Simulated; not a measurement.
# Zr2TaGe2: a trial structure relaxed, part 3 of 4

Aim: relax a trial structure of Zr2TaGe2 and see where it ends.

DFT PBE, scalar-relativistic, plane waves, PAW. The steps go on from the part before.

## 4. Spin check on a coarse mesh

input.yaml

```yaml
crystal:
  lattice:
    - [4.105146794, 0.0, 0.0]
    - [-2.052573397, 3.5551614099, 0.0]
    - [0.0, 0.0, 10.4889124158]
  atoms:
    - { symbol: Zr, position: [0.6666666667, 0.3333333333, 0.2580124278], spin: 1.0 }
    - { symbol: Zr, position: [0.6666666667, 0.3333333333, 0.7419875722], spin: 1.0 }
    - { symbol: Ta, position: [0.0, 0.0, 0.5] }
    - { symbol: Ge, position: [0.6666666667, 0.3333333333, 0.5] }
    - { symbol: Ge, position: [0.6666666667, 0.3333333333, 0.0] }
basis:
  ecutwfc: 420
kpoints:
  mp_grid: { grid: [6, 6, 2] }
hamiltonian:
  xc: pbe
scf:
  occupations: { method: gaussian, width: 0.1 }
  lower_state_search: "off"
output:
  forces: true
  stress: true
  eigenvalues: true
  populations: true
magnetization:
  spin_polarized: true
```

Launch:

```console
dft run input.yaml --threads 1 --pin off --max-ram 2560MiB --backend cpu --events-out ev --progress --plain --runs-dir out
```

What it wrote (excerpt; [...] marks lines left out):

```text
[...]
SCF converged after 17 iterations
Magnetization: 1.2051 μB (33.1026 up, 31.8974 down)
Absolute magnetization: 1.2096 μB (∫|ρ↑−ρ↓|, with the PAW one-centre terms)
Spin contamination: 0.0115 ħ² per cell (⟨S²⟩ above its minimum at these occupations)
[...]
       -0.000000       0.238559       0.000000
       -0.000000       0.000000       0.503214
  P = ⅓ Tr σ = 0.3268 GPa (3.268 kbar)
--- Band table (eV; the first three rows and the last of 28) ---
[...]
--- Löwdin populations: 5 sites ---
  site symbol       q [e]    m [muB]
     0     Zr     11.5650     0.3790
     1     Zr     11.5650     0.3790
     2     Ta     12.6524     0.3372
     3     Ge     14.4951     0.0074
     4     Ge     14.3891     0.0387
  spilling = 0.005128 (of n_electrons = 65.000000)
```

It took 33 s on 1 thread of AMD EPYC (Zen 3), shared host; peak memory 0.49 GiB.

Site by site:

| atom | moment in the atom's sphere (μB) | Löwdin electrons |
| --- | --- | --- |
| Zr1 | 0.16 | 11.57 |
| Zr2 | 0.16 | 11.57 |
| Ta3 | 0.15 | 12.65 |
| Ge4 | 0.01 | 14.50 |
| Ge5 | 0.02 | 14.39 |

The Löwdin counts miss 0.33 of the 65 electrons, which the atomic orbitals do not span, so they are no charges.

The same cell is solved with trial moments on Zr. The largest site moment that stays is 0.16 μB and the cell's total 1.21 μB. The workflow keeps spin only above 0.25 μB on a site, so the next run goes without spin, although a moment survived, so a magnetic state may lie a little lower.

## 5. Final relaxation

The end of the coarse run is made exact in the group found at a tolerance of 0.06 Å and reduced to its primitive cell.

input.yaml

```yaml
crystal:
  lattice:
    - [4.105146794, 0.0, 0.0]
    - [-2.052573397, 3.5551614099, 0.0]
    - [0.0, 0.0, 10.4889124158]
  atoms:
    - { symbol: Zr, position: [0.6666666667, 0.3333333333, 0.2580124278] }
    - { symbol: Zr, position: [0.6666666667, 0.3333333333, 0.7419875722] }
    - { symbol: Ta, position: [0.0, 0.0, 0.5] }
    - { symbol: Ge, position: [0.6666666667, 0.3333333333, 0.5] }
    - { symbol: Ge, position: [0.6666666667, 0.3333333333, 0.0] }
basis:
  ecutwfc: 420
kpoints:
  mp_grid: { grid: [12, 12, 4] }
hamiltonian:
  xc: pbe
scf:
  occupations: { method: gaussian, width: 0.1 }
output:
  forces: true
  stress: true
  eigenvalues: true
  write_density: true
  write_potential: true
  elf: true
  volumetric_format: npy
relax:
  adjacent_minimum: "off"
  f_tol: 0.01
  max_steps: 80
  cell: { stress_tol: 0.05 }
```

Launch:

```console
dft run input.yaml --threads 1 --pin off --max-ram 2560MiB --backend cpu --events-out ev --progress --plain --runs-dir out
```

What it wrote:

```text
Warning: RAYON_NUM_THREADS=1 ignored (pool sized by the plan → 1); use --threads N
Engine: dft, x86_64-unknown-linux-gnu
Pseudopotentials: kind: paw
Pseudopotential: Zr, paw, valence charge 12, recommended cutoff 420 eV (normal), Zr.paw
Pseudopotential: Ta, paw, valence charge 13, recommended cutoff 420 eV (normal), Ta.paw
Pseudopotential: Ge, paw, valence charge 14, recommended cutoff 420 eV (normal), Ge.paw
Functional definition: PBE
  parameter kappa = 0.804
  parameter beta = 0.06672455060314922
  exchange = pbe_x(kappa = kappa, mu = beta*pi^2/3)
  correlation = pbe_c(beta = beta)
Crystal: 5 atoms, lattice volume = 153.080 Å³
Basis set: ecut = 420 eV, 2951 PW (Γ), exchange–correlation on 60×60×144 points (8 copies of the dense FFT grid, shifted against one another)
Bands: 39, of which v1, the nominal top of the filled ones, is band 33 counted from 1 (32 counted from 0)
Symmetry: 12 space group operations
Space group: P-6m2 (ITA 187), of the structure as read, at distance tolerance 5.3e-5 Å
k-points: 57 of 576 (time reversal used)
Non-local potential: Zr, projectors of the file, l = 0: 3, l = 1: 2, l = 2: 2, l = 3: 2
Non-local potential: Ta, projectors of the file, l = 0: 3, l = 1: 2, l = 2: 2, l = 3: 1
Non-local potential: Ge, projectors of the file, l = 0: 2, l = 1: 2, l = 2: 3, l = 3: 1
PAW form: soft (Blöchl's): semilocal exchange-correlation on the pseudo side does not see the compensation charge
PAW one-centre angular grid: Zr, 590 points (default); XC on 64 Gauss nodes
PAW one-centre angular grid: Ta, 590 points (default); XC on 64 Gauss nodes
PAW one-centre angular grid: Ge, 590 points (default); XC on 64 Gauss nodes
Initial density: superposition of atomic densities (neutral atoms: chi_scale 0, normalization atom), corrected by the library's trained network
Initial wavefunctions: pseudopotential atomic-orbital guess
Functional: x = pbe(κ = 0.804, μ = 0.2195149727645171), c = pbe(β = 0.06672455060314922)
SCF iter   1: F=—  HF=-26884.080801 eV  |F-HF|=—  |Δ(HF+E_count)|=         —  Δρ=5.48e-3  dr2=4.01e-2  ethr=1.77e-3  ⟨swp⟩=5.3  Hψ=8495  notcnv=0
preconditioner: auto → Kerker (q_TF=auto, 2.365 Å⁻¹)  [metal: Δε(μ)=0.001 eV  Ē_g=3.928 eV  σ=0.100 eV  W_gap=0.01  n_scr=36 (ndim 8)  ℏωp=13.8 eV  f_vac=0.000  D(μ)=11.11/eV (n_scr^D=138)]
SCF iter   2: F=—  HF=-26884.075024 eV  |F-HF|=—  |Δ(HF+E_count)|=   5.78e-3  Δρ=3.12e-3  dr2=1.29e-2  ethr=6.17e-5  ⟨swp⟩=1.2  Hψ=2706  notcnv=0  defer=1
SCF iter   3: F=—  HF=-26884.073290 eV  |F-HF|=—  |Δ(HF+E_count)|=   1.73e-3  Δρ=4.66e-4  dr2=3.22e-4  ethr=1.99e-5  ⟨swp⟩=2.0  Hψ=2895  notcnv=0  defer=1
SCF iter   4: F=—  HF=-26884.073334 eV  |F-HF|=—  |Δ(HF+E_count)|=   4.40e-5  Δρ=2.18e-4  dr2=8.44e-5  ethr=4.96e-7  ⟨swp⟩=2.0  Hψ=3625  notcnv=0  defer=1
SCF iter   5: F=—  HF=-26884.073293 eV  |F-HF|=—  |Δ(HF+E_count)|=   4.10e-5  Δρ=8.81e-5  dr2=2.23e-5  ethr=1.30e-7  ⟨swp⟩=2.0  Hψ=3207  notcnv=0  defer=1
SCF iter   6: F=—  HF=-26884.073318 eV  |F-HF|=—  |Δ(HF+E_count)|=   2.51e-5  Δρ=2.96e-5  dr2=2.75e-6  ethr=3.43e-8  ⟨swp⟩=2.0  Hψ=2588  notcnv=0  defer=1
SCF iter   7: F=—  HF=-26884.073318 eV  |F-HF|=—  |Δ(HF+E_count)|=   4.11e-7  Δρ=1.17e-5  dr2=4.61e-7  ethr=4.23e-9  ⟨swp⟩=2.0  Hψ=3259  notcnv=0  defer=1
SCF iter   8: F=—  HF=-26884.073318 eV  |F-HF|=—  |Δ(HF+E_count)|=   2.06e-9  Δρ=6.55e-6  dr2=1.43e-7  ethr=1.54e-10  ⟨swp⟩=11.8  Hψ=14555  notcnv=0
SCF iter   9: F=-26884.073318 eV  HF=-26884.073318 eV  |F-HF|=1.73e-9  |Δ(HF+E_count)|=   1.06e-8  Δρ=1.94e-6  dr2=1.39e-8  ethr=1.54e-10  ⟨swp⟩=8.0  Hψ=13276  notcnv=0
SCF 1 converged in 9 iterations: F = -26884.073318 eV  dr2 = 1.39e-8
relax step   1: F+E_penalty+E_count = -26884.07331824 eV  Δ(F+E_penalty+E_count) = +0.000e0 eV  max|allowed force component| = 1.700e-2 eV/Å  Δτ_max = 0.0000 Å  P = +0.274 GPa  Ω = 153.080 Å³  (9 SCF iters, dr2 threshold 1.00e-7 eV, accepted)
Crystal: 5 atoms, lattice volume = 154.052 Å³
Basis set: ecut = 420 eV, 2987 PW (Γ), exchange–correlation on 60×60×144 points (8 copies of the dense FFT grid, shifted against one another)
Initial density: handed on by an earlier stage of this run
Initial wavefunctions: those handed on with the density
iter 1 solved again at ethr=1.74e-5 eV; its pass at ethr=3.10e-3 eV (dr2=1.13e-2 eV) is discarded
SCF iter   1: F=—  HF=-26884.074235 eV  |F-HF|=—  |Δ(HF+E_count)|=         —  Δρ=8.16e-4  dr2=1.13e-2  ethr=1.74e-5  ⟨swp⟩=1.0  Hψ=8384  notcnv=0
preconditioner: auto → Kerker (q_TF=auto, 2.363 Å⁻¹)  [metal: Δε(μ)=0.001 eV  Ē_g=3.894 eV  σ=0.100 eV  W_gap=0.01  n_scr=36 (ndim 8)  ℏωp=13.7 eV  f_vac=0.000  D(μ)=11.54/eV (n_scr^D=138)]
SCF iter   2: F=—  HF=-26884.073813 eV  |F-HF|=—  |Δ(HF+E_count)|=   4.23e-4  Δρ=4.05e-4  dr2=3.50e-3  ethr=1.74e-5  ⟨swp⟩=1.0  Hψ=2223  notcnv=0
SCF iter   3: F=—  HF=-26884.073613 eV  |F-HF|=—  |Δ(HF+E_count)|=   2.00e-4  Δρ=8.04e-5  dr2=8.46e-5  ethr=5.38e-6  ⟨swp⟩=1.4  Hψ=2252  notcnv=0
SCF iter   4: F=—  HF=-26884.073632 eV  |F-HF|=—  |Δ(HF+E_count)|=   1.85e-5  Δρ=5.44e-5  dr2=7.19e-6  ethr=1.30e-7  ⟨swp⟩=2.0  Hψ=3045  notcnv=0
SCF iter   5: F=—  HF=-26884.073628 eV  |F-HF|=—  |Δ(HF+E_count)|=   3.74e-6  Δρ=2.62e-5  dr2=2.74e-6  ethr=1.11e-8  ⟨swp⟩=2.0  Hψ=3077  notcnv=0
SCF iter   6: F=—  HF=-26884.073628 eV  |F-HF|=—  |Δ(HF+E_count)|=   4.79e-8  Δρ=8.55e-6  dr2=3.91e-7  ethr=4.22e-9  ⟨swp⟩=2.0  Hψ=2764  notcnv=0
SCF iter   7: F=-26884.073628 eV  HF=-26884.073628 eV  |F-HF|=1.90e-8  |Δ(HF+E_count)|=   1.39e-8  Δρ=2.99e-6  dr2=1.59e-8  ethr=3.11e-10  ⟨swp⟩=8.6  Hψ=14289  notcnv=0
SCF 2 converged in 7 iterations: F = -26884.073628 eV  dr2 = 1.59e-8
relax step   2: F+E_penalty+E_count = -26884.07362781 eV  Δ(F+E_penalty+E_count) = -3.096e-4 eV  max|allowed force component| = 1.869e-2 eV/Å  Δτ_max = 0.0014 Å  P = -0.138 GPa  Ω = 154.052 Å³  energy of the carried Pulay correction = -1.281e-4 eV  (7 SCF iters, dr2 threshold 2.02e-7 eV, accepted)
Crystal: 5 atoms, lattice volume = 153.752 Å³
Basis set: ecut = 420 eV, 2975 PW (Γ), exchange–correlation on 60×60×144 points (8 copies of the dense FFT grid, shifted against one another)
iter 1 solved again at ethr=2.20e-6 eV; its pass at ethr=3.10e-3 eV (dr2=1.43e-3 eV) is discarded
SCF iter   1: F=—  HF=-26884.073881 eV  |F-HF|=—  |Δ(HF+E_count)|=         —  Δρ=2.93e-4  dr2=1.44e-3  ethr=2.20e-6  ⟨swp⟩=1.0  Hψ=8329  notcnv=0
preconditioner: auto → Kerker (q_TF=auto, 2.364 Å⁻¹)  [metal: Δε(μ)=0.002 eV  Ē_g=3.895 eV  σ=0.100 eV  W_gap=0.01  n_scr=36 (ndim 8)  ℏωp=13.7 eV  f_vac=0.000  D(μ)=11.41/eV (n_scr^D=138)]
SCF iter   2: F=—  HF=-26884.073827 eV  |F-HF|=—  |Δ(HF+E_count)|=   5.39e-5  Δρ=1.49e-4  dr2=4.55e-4  ethr=2.20e-6  ⟨swp⟩=1.0  Hψ=2223  notcnv=0
SCF iter   3: F=—  HF=-26884.073799 eV  |F-HF|=—  |Δ(HF+E_count)|=   2.79e-5  Δρ=2.99e-5  dr2=1.07e-5  ethr=7.00e-7  ⟨swp⟩=1.5  Hψ=2255  notcnv=0
SCF iter   4: F=—  HF=-26884.073822 eV  |F-HF|=—  |Δ(HF+E_count)|=   2.28e-5  Δρ=1.80e-5  dr2=9.10e-7  ethr=1.65e-8  ⟨swp⟩=2.0  Hψ=3058  notcnv=0
SCF iter   5: F=—  HF=-26884.073821 eV  |F-HF|=—  |Δ(HF+E_count)|=   3.53e-7  Δρ=8.86e-6  dr2=3.32e-7  ethr=1.40e-9  ⟨swp⟩=2.0  Hψ=2983  notcnv=0
SCF iter   6: F=-26884.073821 eV  HF=-26884.073821 eV  |F-HF|=2.47e-8  |Δ(HF+E_count)|=   1.38e-8  Δρ=3.03e-6  dr2=4.16e-8  ethr=1.87e-10  ⟨swp⟩=8.5  Hψ=13382  notcnv=0
SCF 3 converged in 6 iterations: F = -26884.073821 eV  dr2 = 4.16e-8
relax step   3: F+E_penalty+E_count = -26884.07382143 eV  Δ(F+E_penalty+E_count) = -1.936e-4 eV  max|allowed force component| = 1.400e-3 eV/Å  Δτ_max = 0.0008 Å  P = -0.002 GPa  Ω = 153.752 Å³  energy of the carried Pulay correction = -8.865e-5 eV  (6 SCF iters, dr2 threshold 1.22e-7 eV, accepted)
Initial wavefunctions: pseudopotential atomic-orbital guess (no wavefunctions were taken with the density)
iter 1 solved again at ethr=1.44e-7 eV; its pass at ethr=3.10e-3 eV (dr2=9.38e-5 eV) is discarded
SCF iter   1: F=—  HF=-26884.073314 eV  |F-HF|=—  |Δ(HF+E_count)|=         —  Δρ=1.70e-4  dr2=1.13e-6  ethr=1.44e-7  ⟨swp⟩=3.3  Hψ=15039  notcnv=0
preconditioner: auto → Kerker (q_TF=auto, 2.364 Å⁻¹)  [metal: Δε(μ)=0.001 eV  Ē_g=3.899 eV  σ=0.100 eV  W_gap=0.00  n_scr=36 (ndim 8)  ℏωp=13.7 eV  f_vac=0.000  D(μ)=11.44/eV (n_scr^D=138)]
SCF iter   2: F=—  HF=-26884.073769 eV  |F-HF|=—  |Δ(HF+E_count)|=   4.55e-4  Δρ=8.61e-5  dr2=2.53e-7  ethr=1.74e-9  ⟨swp⟩=2.0  Hψ=2689  notcnv=0
SCF iter   3: F=—  HF=-26884.073917 eV  |F-HF|=—  |Δ(HF+E_count)|=   1.48e-4  Δρ=3.62e-6  dr2=4.07e-9  ethr=3.89e-10  ⟨swp⟩=1.8  Hψ=2320  notcnv=0
SCF iter   4: F=—  HF=-26884.073918 eV  |F-HF|=—  |Δ(HF+E_count)|=   2.47e-7  Δρ=5.32e-7  dr2=1.84e-9  ethr=6.26e-12  ⟨swp⟩=2.0  Hψ=3100  notcnv=0
SCF iter   5: F=—  HF=-26884.073918 eV  |F-HF|=—  |Δ(HF+E_count)|=  5.24e-10  Δρ=3.86e-7  dr2=7.85e-10  ethr=2.83e-12  ⟨swp⟩=2.0  Hψ=2515  notcnv=0
SCF iter   6: F=—  HF=-26884.073918 eV  |F-HF|=—  |Δ(HF+E_count)|=  3.64e-11  Δρ=8.30e-8  dr2=6.26e-11  ethr=1.21e-12  ⟨swp⟩=2.0  Hψ=3318  notcnv=0
SCF iter   7: F=-26884.073918 eV  HF=-26884.073918 eV  |F-HF|=1.82e-11  |Δ(HF+E_count)|=    0.00e0  Δρ=4.90e-8  dr2=1.00e-11  ethr=1.00e-12  ⟨swp⟩=5.2  Hψ=8684  notcnv=0
SCF 4 converged in 7 iterations: F = -26884.073918 eV  dr2 = 1.00e-11
relax step   4: F+E_penalty+E_count = -26884.07391762 eV  Δ(F+E_penalty+E_count) = -9.618e-5 eV  max|allowed force component| = 1.313e-3 eV/Å  Δτ_max = 0.0000 Å  P = -0.001 GPa  Ω = 153.752 Å³  stress off target by 1.11e-2 GPa  SCF on the basis re-selected at this cell (its energy is not comparable with the rows above)  (7 SCF iters)
basis re-selected at this cell: Δ(F+E_penalty+E_count) = -9.618e-5 eV, ΔP = +0.001 GPa vs the last step (what re-selecting the basis moved, of the pressure what is left beyond the Pulay correction that the steps carried, after the strain that the cell walked since its last selection, with what the two solves' SCF thresholds leave and, on support functions, any second-order correction that the steps lacked; it is no measure of the basis error at this ecutwfc). This SCF's stress stands 1.11e-2 GPa from its target on what of the cell is left free (relax.cell.stress_tol is 5.00e-2 GPa) and its largest allowed force component is 1.31e-3 eV/Å (relax.f_tol is 1.00e-2 eV/Å): within both
SCF converged after 7 iterations
Free energy (F): -26884.073918 eV
Harris-Foulkes:  -26884.073918 eV  (|F-HF|=1.82e-11)
Internal energy: -26884.016713 eV  (E = F + TS)
E sigma→0 (E₀):  -26884.045315 eV
Entropy (-TS):   -0.057204 eV (-11.441 meV/atom)
Fermi energy:    7.739342 eV
--- Per-component energies (eV) ---
  E_band       = -902.444363
  E_kinetic    = 1244.055791
  E_local      = -9373.302084  (includes V_loc(G=0)·N_el)
  E_nonlocal   = 1010.334522
  E_hartree    = 3907.163986
  E_xc         = -686.416231
  E_vxc        = -706.010516  (∫ρ·V_xc dr)
  E_paw        = -18340.044005  (= ΣΔE_a)
  E_vpaw       = -891.850478  (= ΣTr[D̂ρ^β])
  E_aug_tail   = 0.000744  (compensation charges beyond the density's cutoff)
  E_ewald      = -4645.809436
  E_smearing   = -0.057204  (= −TS)
  E_closure    = 0.000000  (closes the sum)
  Σ components = -26884.073918   (vs F -26884.073918, Δ=0.00e0)
--- Forces (eV/Å), atoms counted from 1 ---
  atom   1  Zr    -0.00000000     0.00000000     0.00131273
  atom   2  Zr     0.00000000     0.00000000    -0.00131273
  atom   3  Ta    -0.00000000     0.00000000     0.00000000
  atom   4  Ge    -0.00000000    -0.00000000    -0.00000000
  atom   5  Ge    -0.00000000     0.00000000     0.00000000
  max |Σ_I F_I| component: 1.45e-16 eV/Å
--- Stress (GPa, compression-positive) ---
        0.003786       0.000000       0.000000
        0.000000       0.003786       0.000000
        0.000000       0.000000      -0.011119
  P = ⅓ Tr σ = -0.0012 GPa (-0.012 kbar)
--- Band table (eV; the first three rows and the last of 57) ---
  k-point 0: bands = ["-60.0991", "-41.7420", "-41.7416", "-26.7888", "-26.7888", "-26.4326", "-19.7560", "-19.7560", "-19.7542", "-19.7542", "-19.6835", "-19.6340", "-16.3680", "-16.3680", "-16.1910", "-16.1910", "-16.1434", "-15.9363", "-15.9275", "-15.9275", "-15.9030", "-15.9030", "-2.1581", "-0.0965", "4.0515", "4.7433", "4.7433", "5.4150", "6.5558", "6.9795", "7.7570", "7.7570", "8.5856", "8.5856", "8.9756", "8.9756", "8.9906", "8.9906", "9.0004"]
  k-point 1: bands = ["-60.0991", "-41.7420", "-41.7417", "-26.7888", "-26.7888", "-26.4326", "-19.7558", "-19.7558", "-19.7543", "-19.7543", "-19.6782", "-19.6395", "-16.3680", "-16.3680", "-16.1910", "-16.1910", "-16.1416", "-15.9379", "-15.9275", "-15.9275", "-15.9030", "-15.9030", "-2.1467", "-0.1408", "4.3029", "4.7448", "4.7448", "5.3198", "6.5197", "6.6916", "7.7334", "7.7334", "8.6000", "8.6000", "8.7578", "8.7578", "9.0594", "9.3438", "9.3438"]
  k-point 2: bands = ["-60.0991", "-41.7419", "-41.7417", "-26.7888", "-26.7888", "-26.4326", "-19.7556", "-19.7556", "-19.7546", "-19.7546", "-19.6706", "-19.6472", "-16.3680", "-16.3680", "-16.1910", "-16.1910", "-16.1399", "-15.9394", "-15.9275", "-15.9275", "-15.9030", "-15.9030", "-2.1349", "-0.1843", "4.7463", "4.7463", "4.7849", "4.9902", "6.3599", "6.5594", "7.7105", "7.7105", "8.6195", "8.6195", "8.6781", "8.6781", "9.1066", "9.7126", "9.7126"]
  k-point 56: bands = ["-60.0982", "-41.7388", "-41.7385", "-26.8136", "-26.7987", "-26.4304", "-19.7901", "-19.7895", "-19.7891", "-19.7886", "-19.6620", "-19.6423", "-16.3663", "-16.3663", "-16.1919", "-16.1919", "-16.1380", "-15.9745", "-15.9736", "-15.9175", "-15.9055", "-15.8974", "-0.6366", "0.7201", "4.1558", "5.0175", "5.3621", "6.3745", "6.6194", "6.8220", "6.8340", "7.2283", "7.5295", "7.7108", "8.5632", "8.6138", "9.0833", "9.5572", "9.8372"]
--- Relaxed structure (3 steps of the walk, 3 accepted, 1 SCFs on fresh bases) ---
  F+E_penalty+E_count = -26884.07391762 eV   max|allowed force component| = 1.313e-3 eV/Å   (the final SCF, on the basis selected at the relaxed cell)
  cell:  # Å, volume = 153.7520 Å³
    - [4.112376474982753, 4.0132791336957915e-19, -1.9921582132581943e-19]
    - [-2.0561882374913765, 3.561422497260565, 9.960791066290963e-20]
    - [-5.09009155232379e-19, -2.517523468127302e-34, 10.49794860019401]
  atoms:
    - { symbol: Zr, position: [0.6666666666666666, 0.33333333333333326, 0.25795289125056653] }
    - { symbol: Zr, position: [0.6666666666666666, 0.33333333333333326, 0.7420471087494334] }
    - { symbol: Ta, position: [-8.881784198810711e-18, -1.1809667114104452e-33, 0.49999999999999994] }
    - { symbol: Ge, position: [0.6666666666666666, 0.33333333333333326, 0.49999999999999994] }
    - { symbol: Ge, position: [0.6666666666666666, 0.33333333333333326, 3.4606553688208144e-35] }
```

Run time: 3.3 min. Hardware: 1 thread of AMD EPYC (Zen 3), shared host; peak memory 0.6 GiB.

The steps of the relaxation:

| step | E - E(step 1) (eV/cell) | largest force component (eV/Å) | pressure (GPa) | volume (Å³) |
| --- | --- | --- | --- | --- |
| 1 | 0.0000 | 0.0170 | 0.27 | 153.08 |
| 2 | -0.0003 | 0.0187 | -0.14 | 154.05 |
| 3 | -0.0005 | 0.0014 | 0.00 | 153.75 |
| 4 | -0.0006 | 0.0013 | 0.00 | 153.75 |

Step 1 is the start. Step 4 repeats the geometry before it on a plane-wave basis chosen anew for that cell, so its energy need not be comparable with the rows above.

|  | before | after | change |
| --- | --- | --- | --- |
| a (Å) | 4.105 | 4.112 | +0.2 % |
| b (Å) | 4.105 | 4.112 | +0.2 % |
| c (Å) | 10.489 | 10.498 | +0.1 % |
| volume (Å³/atom) | 30.62 | 30.75 | +0.4 % |
| shortest distance (Å) | 2.370 | 2.374 | +0.2 % |
| space group (0.01 Å) | P-6m2 | P-6m2 | same |

The run keeps the 12 symmetry operations of the start, so it could not have lowered the symmetry.

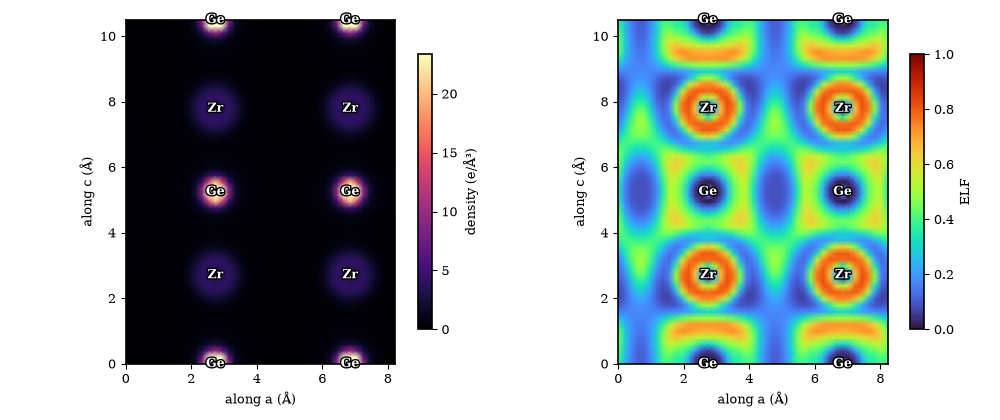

Density (left) and ELF (right) in a lattice plane of the grid's cell (edges 4.11 and 10.50 Å, at 0.333 of the third edge), which holds Zr and Ge. Only atoms in the plane are labelled; the density scale stops at 23.36 e/Å³. Both are smooth fields of the valence electrons: close to the nuclei they are not physical.

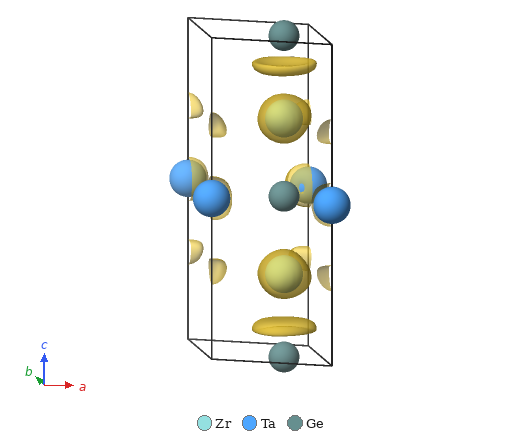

Surface of ELF = 0.67, drawn in one cell.

The highest ELF values outside the cores: 0.75 between the atoms, 2.4 Å from Zr; 0.73 beside Ge, off the lines to its neighbours, 1.3 Å from Ge; 0.73 on the Ge–Zr line, 1.2 Å from Ge.

(Continued in part 4 of 4.)
